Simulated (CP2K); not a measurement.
# NEXAFS of formaldoxime from linear-response TDDFT, part 3 of 3

Wanted: line positions and strengths at the O K and C K edges of formaldoxime.

CP2K 2026.2; core excitations of formaldoxime by linear-response TDDFT with core-valence separation.

So far. Step 9 (GW2X on another functional, O K edge): For O3 the rule picks another line of the list in the two runs, so no shift is given. Step 10 (GW2X on another functional, C K edge): Against PBEh(45%) in aug-cc-pVTZ, the leading line moves by +6.95 eV, to 287.77 eV. The next line of C1 over the strength cut lies 2.62 eV higher, against 3.92.

### Step 11. Another basis, O K edge

Level of this step: core excitations by linear-response TDDFT with core-valence separation, all-electron GAPW, PBEh(45%) (CP2K).

Changed: basis from aug-cc-pVTZ to pc-2.

Contents of run.inp:

```
&GLOBAL
  PROJECT mol
  RUN_TYPE ENERGY
  PRINT_LEVEL LOW
  PREFERRED_DIAG_LIBRARY SCALAPACK
&END GLOBAL
&FORCE_EVAL
  &DFT
    BASIS_SET_FILE_NAME EMSL_BASIS_SETS
    POTENTIAL_FILE_NAME POTENTIAL
    AUTO_BASIS RI_XAS MEDIUM
    CHARGE 0
    &MGRID
      CUTOFF 300
      REL_CUTOFF 50
      NGRIDS 5
    &END MGRID
    &QS
      METHOD GAPW
    &END QS
    &POISSON
      PERIODIC NONE
      PSOLVER WAVELET
    &END POISSON
    &SCF
      SCF_GUESS ATOMIC
      EPS_SCF 1.0E-07
      MAX_SCF 60
    &END SCF
    &XC
      &XC_FUNCTIONAL
        &HYB_GGA_XC_PBEH
          _BETA 0.45
        &END HYB_GGA_XC_PBEH
      &END XC_FUNCTIONAL
      &HF
        FRACTION 0.45
        &MEMORY
          MAX_MEMORY 3600
        &END MEMORY
      &END HF
    &END XC
    &XAS_TDP
      &DONOR_STATES
        DEFINE_EXCITED BY_INDEX
        ATOM_LIST 3
        STATE_TYPES 1s
        N_SEARCH 3
        LOCALIZE
      &END DONOR_STATES
      TAMM_DANCOFF T
      N_EXCITED 30
      GRID O 150 200
      &KERNEL
        RI_REGION 3
        &XC_FUNCTIONAL
          &HYB_GGA_XC_PBEH
            _BETA 0.45
          &END HYB_GGA_XC_PBEH
        &END XC_FUNCTIONAL
        &EXACT_EXCHANGE
          FRACTION 0.45
        &END EXACT_EXCHANGE
      &END KERNEL
    &END XAS_TDP
    &LOCALIZE
    &END LOCALIZE
  &END DFT
  &SUBSYS
    &CELL
      ABC 12 12 12
      PERIODIC NONE
    &END CELL
    &TOPOLOGY
      &CENTER_COORDINATES
      &END CENTER_COORDINATES
    &END TOPOLOGY
    &COORD
      C    -0.880377   -0.115851   -0.017470
      N     0.266107   -0.170670    0.547500
      O     1.287140    0.295177   -0.316119
      H    -1.722380   -0.462047    0.581119
      H    -1.028963    0.251140   -1.038225
      H     2.078473    0.202251    0.243195
    &END COORD
    &KIND C
      BASIS_SET pc-2
      POTENTIAL ALL
    &END KIND
    &KIND N
      BASIS_SET pc-2
      POTENTIAL ALL
    &END KIND
    &KIND O
      BASIS_SET pc-2
      POTENTIAL ALL
    &END KIND
    &KIND H
      BASIS_SET pc-2
      POTENTIAL ALL
    &END KIND
  &END SUBSYS
&END FORCE_EVAL
```

The run is started by

```bash
> OMP_NUM_THREADS=2 cp2k.psmp -i run.inp -o run.out
```

Numbers of over 12 decimals in the logs are rounded to 6 here.

The log of the run:

```text
 [... SCF ...]
 Total energy:                                              -169.693305
 [...]
  # Start of calculations for donor state of type 1s for atom   3 of kind O
    The following localized MO(s) have been associated with the donor state(s)
    based on the overlap with the components of a minimal STO basis:
                                             Spin   MO index     overlap(sum)
                                                1          1          0.99932
    The next best overlap for spin 1 is 0.00000 for MO with index    1
    Mulliken population analysis retricted to the associated MO(s) yields:
                                                  Spin  MO index     charge
                                                     1         1      1.000
    Calculations done:
    First singlet XAS excitation energy (eV):                530.440899
  !===========================================================================!
  !     End of TDDFPT driven X-rays absorption spectroscopy calculations      !
  !===========================================================================!
 ENERGY| Total FORCE_EVAL ( QS ) energy [hartree]           -169.693305
```

The job ended after 40 s (2 threads of Arm Neoverse V1, shared host; peak memory 1.3 GiB).

Against PBEh(45%) in aug-cc-pVTZ, the leading line moves by -0.17 eV, to 530.51 eV; the strength of O3's goes from 0.0373 to 0.0424. The next line of O3 over the strength cut lies 0.42 eV higher, against 0.35.

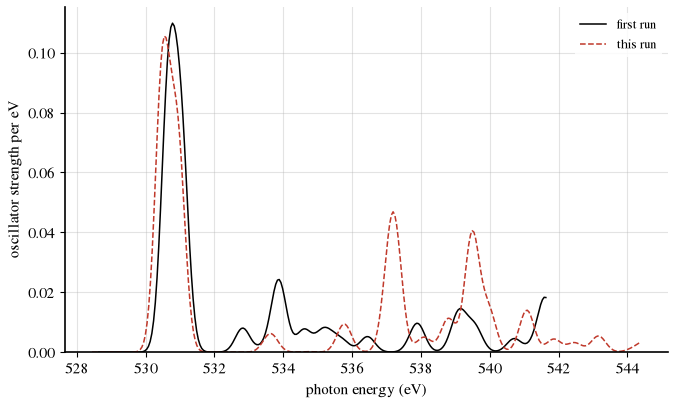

This run beside the first.

### Step 12. The O K edge level by level

```
           level  exact exchange (%)  O3 (eV)
       PBEh(45%)                  45  530.68*
       BHandHLYP                  50   533.04
PBEh(45%) + GW2X                  45  534.11*
BHandHLYP + GW2X                  50   533.16
```

Leading lines; a star marks one with a weaker line over the strength cut below it.

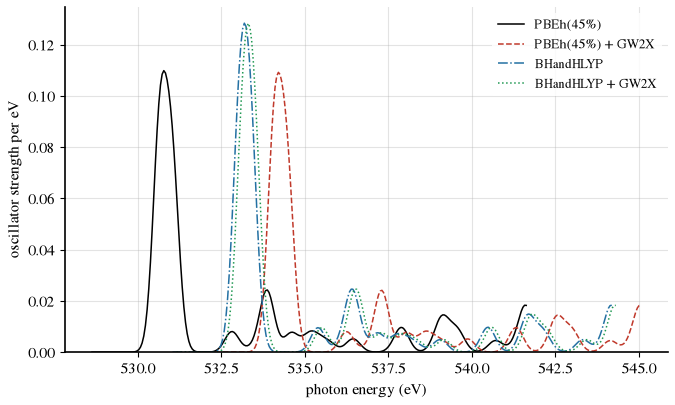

The spectrum at each level.

### Step 13. The C K edge level by level

```
           level  exact exchange (%)  C1 (eV)
            PBE0                  25   275.55
       PBEh(45%)                  45   280.82
     PBE0 + GW2X                  25   287.77
PBEh(45%) + GW2X                  45   286.00
```

Leading lines.

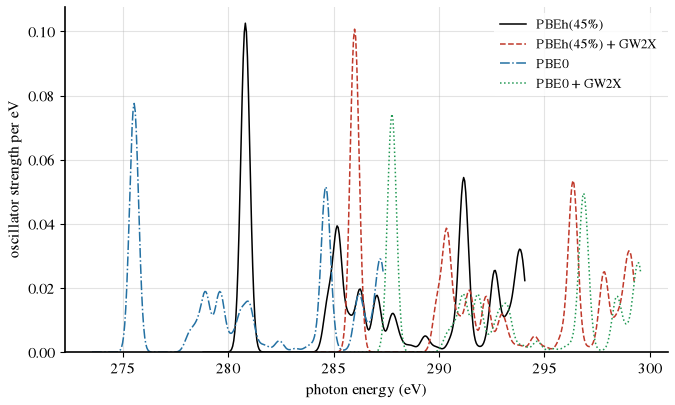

The spectrum at each level.

### Step 14. Summary of results

- O 1s ionisation energy, PBEh(45%) + GW2X: O3 537.40 eV
- C 1s ionisation energy, PBEh(45%) + GW2X: C1 292.03 eV
- O K edge, leading lines, PBEh(45%) + GW2X: O3 534.11 eV
- C K edge, leading lines, PBEh(45%) + GW2X: C1 286.00 eV

In words: With GW2X the ionisation energy of C1 follows the functional less (291.58 and 292.03 eV) than the term value does (3.81 and 6.03 eV). At the C K edge the leading line of C1 moves from 275.6 eV (PBE0) to 280.8 eV (PBEh(45%)); with GW2X it lies at 287.8 eV (PBE0) and 286.0 eV (PBEh(45%)). Lines are vertical, at one geometry, with no vibrational structure. GW2X ionisation energies and lines can be off by 1 to 2 eV either way, and a good line position may hide errors that cancel. These values hold no scalar relativity, about 0.4 eV for O 1s. Rydberg lines, and the discretised continuum above threshold, depend on the basis and the box.

[Banner, clock and machine lines of the logs are left out without a mark of their own.]

[Logs are printed without paths, hosts, clocks, repeated set-up lines and the standing remarks that a program may print on its own settings, such as how far it seeks lower states.]

[Hosts, paths, dates, database ids (printed as entryN), source tags and the programs' standing remarks are cut or masked in the printed files.]
